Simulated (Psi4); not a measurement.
**SnNH4Cl: single-point calculation (part 1 of 2)**

SnNH4Cl, computed with r2SCAN/def2-SVP, UKS, dispersion D4, core potentials def2 (Psi4 1.11).

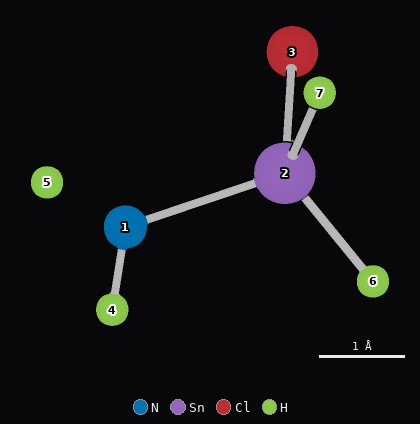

The input geometry (ball-and-stick view, seen at a tilt; atoms are numbered from 1 in the order of the input). Sticks mark near contacts. Bond lengths as drawn: Cl–Sn 2.34 Å, H–N 1.01 Å, H–Sn 1.70 Å and N–Sn 2.00 Å.

## The input (job.py)
```python
import psi4

psi4.set_memory('1600 MB')
psi4.set_num_threads(1)
psi4.set_output_file('clh4nsn.out', False)

mol = psi4.geometry("""
N     -1.145931    -0.168349    -0.060913
Sn     0.389169    -0.106849     1.223387
Cl     0.673269    -2.281749     2.025287
H     -1.976631     0.337251     0.207787
H     -0.756400     0.165200    -1.803000
H     -0.000331     0.828551     2.588887
H      1.839269     0.268551     0.418587
symmetry c1
""")

psi4.set_options({
    'reference': 'uks',
    'guess_mix': True,
})

psi4.set_options({'reference': 'uhf', 'stability_analysis': 'follow', 'max_attempts': 5})
psi4.energy('scf/def2-SVP')
psi4.set_options({'reference': 'uks', 'stability_analysis': 'none', 'guess': 'read', 'guess_mix': False})

e = psi4.energy('r2scan-d4/def2-SVP', molecule=mol)
print(f'r2scan-d4/def2-SVP energy: {e:.10f} Eh')
for k, v in sorted(psi4.core.scalar_variables().items()):
    print(f'{k:45s} {v:18.10f}')
```

Hardware: 1 thread of Intel Xeon @ 2.50GHz (Skylake/Cascade Lake), 96 GiB of memory available, shared host.

Launched with:
```bash
python job.py
```

## What the program printed
```
Psi4 1.11 release

   => Loading Basis Set <=

    Name: DEF2-SVP
    Role: ORBITAL
    Keyword: BASIS

    !!!  WARNING: ECP capability is in beta. Please check occupations closely.  !!!

         ---------------------------------------------------------
                                   SCF
                              UHF Reference
                        1 Threads,   1525 MiB Core
         ---------------------------------------------------------

  ==> Geometry <==

    Molecular point group: c1
    Full point group: C1

    Geometry (in Angstrom), charge = 0, multiplicity = 1:

       Center              X                  Y                   Z               Mass
    ------------   -----------------  -----------------  -----------------  -----------------
         N           -1.453949197912     0.371523633100    -1.322175310785    14.003074004430
         SN           0.081150802088     0.433023633100    -0.037875310785   119.902201630000
         CL           0.365250802088    -1.741876366900     0.764024689215    34.968852682000
         H           -2.284649197912     0.877123633100    -1.053475310785     1.007825032230
         H           -1.064418197912     0.705072633100    -3.064262310785     1.007825032230
         H           -0.308349197912     1.368423633100     1.327624689215     1.007825032230
         H            1.531250802088     0.808423633100    -0.842675310785     1.007825032230

  Running in c1 symmetry.

  Rotational constants: A =      0.29529  B =      0.09044  C =      0.07352 [cm^-1]
  Rotational constants: A =   8852.60423  B =   2711.35929  C =   2203.94934 [MHz]
  Nuclear repulsion =  184.008200755931057

  Charge       = 0
  Multiplicity = 1
  Electrons    = 50
  Nalpha       = 25
  Nbeta        = 25

  ==> Algorithm <==

  SCF Algorithm Type is DF.
  DIIS enabled.
  MOM disabled.
  Fractional occupation disabled.
  Guess Type is SAD.
  Energy threshold   = 1.00e-06
  Density threshold  = 1.00e-06
  Integral threshold = 1.00e-12

  ==> Primary Basis <==

  Basis Set: DEF2-SVP
    Blend: DEF2-SVP
    Number of shells: 36
    Number of basis functions: 78
    Number of Cartesian functions: 82
    Spherical Harmonics?: true
    Max angular momentum: 2

  Core potential: DEF2-SVP
    Number of shells: 4
    Number of ECP primitives: 18
    Number of ECP core electrons: 28
    Max angular momentum: 3

   => Loading Basis Set <=

    Name: (DEF2-SVP AUX)
    Role: JKFIT
    Keyword: DF_BASIS_SCF

  ==> Integral Setup <==

  DFHelper Memory: AOs need 0.025 GiB; user supplied 1.118 GiB.
  SCF_SUBTYPE=INCORE selected. In-core MEM_DF algorithm will be used.
  Using in-core AOs.

  ==> MemDFJK: Density-Fitted J/K Matrices <==

    J tasked:                   Yes
    K tasked:                   Yes
    wK tasked:                   No
    Memory [MiB]:              1144
    Algorithm:                 Core
    Schwarz Cutoff:           1E-12
    Mask sparsity (%):       2.3669
    Fitting Condition:        1E-10

   => Auxiliary Basis Set <=

  Basis Set: (DEF2-SVP AUX)
    Blend: DEF2-UNIVERSAL-JKFIT
    Number of shells: 133
    Number of basis functions: 495
    Number of Cartesian functions: 637
    Spherical Harmonics?: true
    Max angular momentum: 5

  Minimum eigenvalue in the overlap matrix is 2.1347136745E-02.
  Reciprocal condition number of the overlap matrix is 5.1628815989E-03.
    Using symmetric orthogonalization.

  ==> Pre-Iterations <==

  SCF Guess: Superposition of Atomic Densities via on-the-fly atomic UHF (no occupation information).

   -------------------------
    Irrep   Nso     Nmo
   -------------------------
     A         78      78
   -------------------------
    Total      78      78
   -------------------------

  ==> Iterations <==

                           Total Energy        Delta E     RMS |[F,P]|

   @DF-UHF iter SAD:  -726.95951649561982   -7.26960e+02   0.00000e+00
  Mixing beta HOMO/LUMO orbitals (25,26)
   @DF-UHF iter   1:  -729.09808759218868   -2.13857e+00   7.24891e-03 ADIIS/DIIS
   @DF-UHF iter   2:  -728.92581774118207    1.72270e-01   9.36603e-03 ADIIS/DIIS
   @DF-UHF iter   3:  -728.98739087287299   -6.15731e-02   9.88950e-03 ADIIS/DIIS
   @DF-UHF iter   4:  -729.27908282518058   -2.91692e-01   1.04028e-03 ADIIS/DIIS
   @DF-UHF iter   5:  -729.29563553524008   -1.65527e-02   6.81372e-04 ADIIS/DIIS
   @DF-UHF iter   6:  -729.30630540065795   -1.06699e-02   5.79123e-04 ADIIS/DIIS
   @DF-UHF iter   7:  -729.31395224546691   -7.64684e-03   5.49292e-04 ADIIS/DIIS
   @DF-UHF iter   8:  -729.32298723401345   -9.03499e-03   4.53667e-04 ADIIS/DIIS
   @DF-UHF iter   9:  -729.33003718270572   -7.04995e-03   2.10134e-04 ADIIS/DIIS
   @DF-UHF iter  10:  -729.33074759284159   -7.10410e-04   7.64818e-05 DIIS
   @DF-UHF iter  11:  -729.33088289710963   -1.35304e-04   3.65412e-05 DIIS
   @DF-UHF iter  12:  -729.33089631610710   -1.34190e-05   4.67614e-05 DIIS
   @DF-UHF iter  13:  -729.33094445692893   -4.81408e-05   2.64386e-05 DIIS
   @DF-UHF iter  14:  -729.33098126842617   -3.68115e-05   1.66113e-05 DIIS
   @DF-UHF iter  15:  -729.33099654935086   -1.52809e-05   1.08801e-05 DIIS
   @DF-UHF iter  16:  -729.33100149264760   -4.94330e-06   3.05548e-06 DIIS
   @DF-UHF iter  17:  -729.33100185832666   -3.65679e-07   1.30015e-06 DIIS
   @DF-UHF iter  18:  -729.33100188527942   -2.69528e-08   8.25348e-07 DIIS
  Energy and wave function converged.

    Wavefunction stable under totally symmetric rotations.
    Lowest totally symmetric eigenvalue: 0.041928
    Lowest UHF->UHF stability eigenvalues:
       A 0.041928

    Stability analysis over.

  ==> Post-Iterations <==

   @Spin Contamination Metric:   7.326572086E-01
   @S^2 Expected:                0.000000000E+00
   @S^2 Observed:                7.326572086E-01
   @S   Expected:                0.000000000E+00
   @S   Observed:                0.000000000E+00

    Orbital Energies [Eh]
    ---------------------

    Alpha Occupied:

       1A   -104.766898     2A    -15.598145     3A    -10.529448
       4A     -8.004213     5A     -8.001489     6A     -8.001407
       7A     -5.907608     8A     -4.099502     9A     -4.097261
      10A     -4.095537    11A     -1.375770    12A     -1.369932
      13A     -1.365737    14A     -1.361787    15A     -1.360018
      16A     -1.113825    17A     -1.051426    18A     -0.688925
      19A     -0.591270    20A     -0.529449    21A     -0.494483
      22A     -0.478257    23A     -0.447646    24A     -0.435492
      25A     -0.430280

    Alpha Virtual:

      26A      0.085171    27A      0.110669    28A      0.144035
      29A      0.150983    30A      0.190640    31A      0.222588
      32A      0.294700    33A      0.335786    34A      0.350820
      35A      0.419748    36A      0.470455    37A      0.508571
      38A      0.584823    39A      0.590012    40A      0.713507
      41A      0.743636    42A      0.822553    43A      0.852367
      44A      0.908690    45A      0.943630    46A      1.030018
      47A      1.051963    48A      1.069432    49A      1.081225
      50A      1.088496    51A      1.125728    52A      1.133233
      53A      1.157878    54A      1.187935    55A      1.244494
      56A      1.275603    57A      1.523026    58A      1.606245
      59A      1.661745    60A      1.717173    61A      1.756967
      62A      1.778424    63A      1.822142    64A      1.858572
      65A      1.907523    66A      2.060084    67A      2.100127
      68A      2.194650    69A      2.420022    70A      2.585702
      71A      2.632918    72A      2.832052    73A      2.892080
      74A      3.583598    75A     15.396747    76A     15.478802
      77A     15.863585    78A     52.397390

    Beta Occupied:

       1A   -104.766699     2A    -15.571709     3A    -10.529244
       4A     -8.003511     5A     -8.001303     6A     -8.001271
       7A     -5.907642     8A     -4.099516     9A     -4.097140
      10A     -4.095331    11A     -1.373717    12A     -1.369587
      13A     -1.365422    14A     -1.361422    15A     -1.359736
      16A     -1.054140    17A     -1.011325    18A     -0.682853
      19A     -0.571488    20A     -0.499683    21A     -0.484162
      22A     -0.482077    23A     -0.441185    24A     -0.432001
      25A     -0.386978

    Beta Virtual:

      26A      0.062979    27A      0.117467    28A      0.146399
      29A      0.161631    30A      0.212854    31A      0.226986
      32A      0.294608    33A      0.334618    34A      0.351807
      35A      0.422961    36A      0.467123    37A      0.511930
      38A      0.583464    39A      0.591219    40A      0.622898
      41A      0.724739    42A      0.824440    43A      0.859567
      44A      0.917199    45A      0.946541    46A      1.050184
      47A      1.062001    48A      1.073924    49A      1.086356
      50A      1.091801    51A      1.129961    52A      1.154158
      53A      1.186209    54A      1.209695    55A      1.250802
      56A      1.282084    57A      1.526480    58A      1.592269
      59A      1.631273    60A      1.666911    61A      1.718524
      62A      1.757161    63A      1.800183    64A      1.856997
      65A      1.895881    66A      2.050180    67A      2.089609
      68A      2.194381    69A      2.438585    70A      2.651526
      71A      2.706763    72A      2.891063    73A      2.914408
      74A      3.603651    75A     15.396616    76A     15.478744
      77A     15.863182    78A     52.397306

    Final Occupation by Irrep:
              A
    DOCC [    25 ]
    SOCC [     0 ]
    NA   [    25 ]
    NB   [    25 ]

  @DF-UHF Final Energy:  -729.33100188527942

   => Energetics <=

    Nuclear Repulsion Energy =            184.0082007559310568
    One-Electron Energy =               -1454.5333437289662015
    Two-Electron Energy =                 541.1941410877557246
    Total Energy =                       -729.3310018852794201

  UHF NO Occupations:
  HONO-2 :   23  A 1.9989001
  HONO-1 :   24  A 1.9974955
  HONO-0 :   25  A 1.5252234
  LUNO+0 :   26  A 0.4747766
  LUNO+1 :   27  A 0.0025045
  LUNO+2 :   28  A 0.0010999
  LUNO+3 :   29  A 0.0005434

Computation Completed

Properties will be evaluated at   0.000000,   0.000000,   0.000000 [a0]

Properties computed using the SCF density matrix

 Multipole Moments:

 ------------------------------------------------------------------------------------
     Multipole            Electronic (a.u.)      Nuclear  (a.u.)        Total (a.u.)
 ------------------------------------------------------------------------------------

 L = 1.  Multiply by 2.5417464519 to convert [e a0] to [Debye]
 Dipole X            :          8.0066002           -8.1432624           -0.1366622
 Dipole Y            :         27.3107789          -25.9377560            1.3730229
 Dipole Z            :          1.3834199           -1.3848906           -0.0014707
 Magnitude           :                                                    1.3798082

 ------------------------------------------------------------------------------------

	total time  =          3 seconds =       0.05 minutes

   => Loading Basis Set <=

    Name: DEF2-SVP
    Role: ORBITAL
    Keyword: BASIS

    !!!  WARNING: ECP capability is in beta. Please check occupations closely.  !!!

   => R2SCAN-D4(BJ,EEQ)ATM: Empirical Dispersion <=

        a1 =       0.515592
        a2 =       5.773429
       alp =      16.000000
        s6 =       1.000000
        s8 =       0.601875
        s9 =       1.000000
        ga =       3.000000
        gc =       2.000000
        wf =       6.000000

         ---------------------------------------------------------
                                   SCF
                              UKS Reference
                        1 Threads,   1525 MiB Core
         ---------------------------------------------------------

  ==> Geometry <==

    Molecular point group: c1
    Full point group: C1

    Geometry (in Angstrom), charge = 0, multiplicity = 1:
```

Cost: the Psi4 run behind this (7 atoms in its input) needed 22 s on one thread of Intel Xeon Platinum 8259CL (Skylake/Cascade Lake). The machine was shared with other jobs.
